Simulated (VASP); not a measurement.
# GaP(110): electron bands

GaP(110) as a slab 16 Å thick, a = 3.871 Å and b = 5.474 Å in the plane. The plot shows bands calculated in VASP with the PBEsol functional (a plane-wave cutoff of 320 eV and 6 × 5 × 1 k-points). Dots are the computed points. Zero is the top of the valence band.

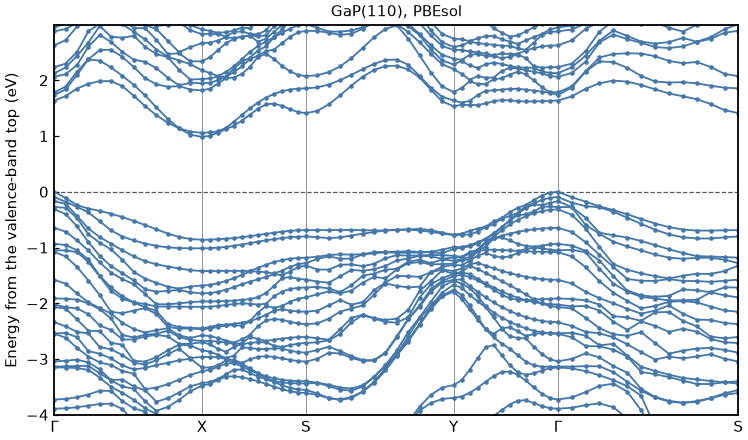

Along this path the valence-band top lies at Γ and the conduction-band bottom at X. The gap between them is 0.98 eV and indirect; the smallest vertical gap is 1.64 eV, at Γ. A slab this thin needn't have the gap of the bulk.

The run (VASP, SCF and bands, PBEsol, GaP, 18 atoms, k-mesh 6×5×1, cutoff 320 eV) took 1.8 min on 4 MPI ranks of Intel Xeon 6975P-C (Granite Rapids), shared host.
